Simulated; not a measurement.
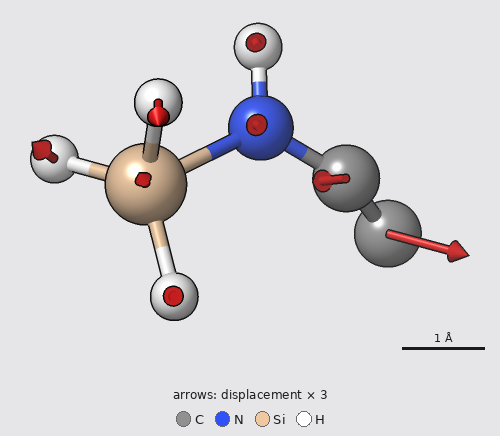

This is a relaxation of C₂H₄NSi (charge +1). The starting structure is drawn; red arrows show the displacements, 3 times their true length. The two geometries are superimposed by the best rigid fit.

The picture is a ball-and-stick view, seen at a tilt.

The run prepares the start of a later molecular dynamics calculation, from a guessed geometry.

The calculation used RKS PBE0/def2-SVP.

The input:
```yaml
crystal:
  periodic: [false, false, false]
  atoms:
    - { symbol: C, position_ang: [2.07426, -0.72818, -1.56608] }
    - { symbol: C, position_ang: [1.38373, -0.75104, -0.53385] }
    - { symbol: "N", position_ang: [0.66299, -0.06573, 0.27234] }
    - { symbol: Si, position_ang: [-1.13441, 0.26294, 0.14459] }
    - { symbol: H, position_ang: [1.173, 0.34209, 1.06114] }
    - { symbol: H, position_ang: [-1.60343, -0.49022, -1.00677] }
    - { symbol: H, position_ang: [-1.39091, -0.29538, 1.49203] }
    - { symbol: H, position_ang: [-1.16524, 1.72552, 0.13659] }
total_charge: 1
basis:
  gaussian: { orbitals: def2-SVP }
hamiltonian:
  xc: pbe0
relax:
  f_tol: 0.02
  max_steps: 40
scf:
  lower_state_search: "off"
```

Command:
```bash
dft run input.yaml --threads 1 --pin off --max-ram 2048MiB --backend cpu --events-out ev --progress --plain --runs-dir out
```

**Which element moves most?**

Carbon: up to 0.40 Å, against 0.20 Å for hydrogen.

**What happened in the run?**

The energy falls by 49.3 kJ/mol in 8 accepted moves (9 points after the start). The largest force component goes from 5.4 to 0.0064 eV/Å. The line search rejected the trial step at point 3 of the run, counted from 0. The largest move after the best rigid fit is that of C1, 0.40 Å. Largest moves by element: C 0.40 Å, H 0.20 Å, N 0.13 Å, Si 0.08 Å. Near-neighbour distances that change, for instance: C1–C2 1.242 → 1.336 Å, N3–Si4 1.832 → 1.915 Å, C2–N3 1.280 → 1.256 Å, Si4–H6 1.454 → 1.477 Å. Among the angles between lasting bonds that change: C1–C2–N3 145.7° → 177.6°, N3–Si4–H7 92.2° → 100.6°, N3–Si4–H6 106.2° → 101.9°.

The PBE0/def2-SVP relaxation behind this (8 atoms in its input) took 20 s of wall time on one thread (processor not recorded). The program was a development build.
